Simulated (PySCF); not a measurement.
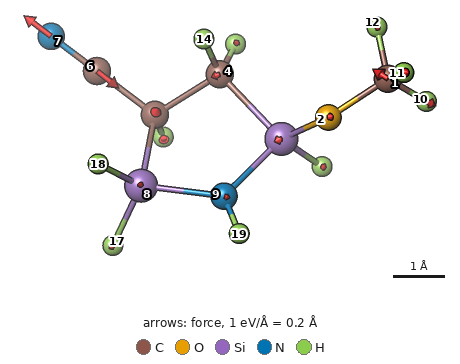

Starting geometry of C₄H₁₀N₂OSi₂ with the computed forces as red arrows. A ball-and-stick model, seen at a tilt.

The start comes from GFN2-xTB. Its atoms were then displaced at random by about 0.01 Å.

Level of theory: PySCF, PBE0-D3(BJ)/def2-SVP geometry optimisation, gas phase. 

> Is this structure relaxed? If not, where do the atoms go?

It isn't relaxed: the largest force vector, on an N atom, is 3.49 eV/Å. The final displacements have little in common with the starting forces (cosine between the two patterns 0.11). Over 16 geometry steps the energy falls by 28.5 kJ/mol. The atom that moves furthest after the best rigid fit is an H atom (0.35 Å). By element the largest moves are H 0.35 Å, O 0.28 Å, N 0.19 Å, C 0.11 Å, Si 0.08 Å. Near-neighbour distances that change, for instance: N–Si 1.700 → 1.740 Å, C–H 1.071 → 1.105 Å, H–Si 1.465 → 1.497 Å, O–Si 1.633 → 1.660 Å. Bond angles that change, for instance: O–Si–N 103.9° → 110.8°, Si–C–H 112.8° → 106.3°, O–Si–H 111.7° → 106.2°. Among other motions, torsion angles change about C–O by about 30°, O–Si by about 20°.

Cost: the PBE0-D3(BJ)/def2-SVP geometry optimisation behind this (19 atoms in its input) took 9 min of wall time on one thread of Arm Neoverse N1, with a peak memory of 0.89 GiB. The host was shared with other jobs.
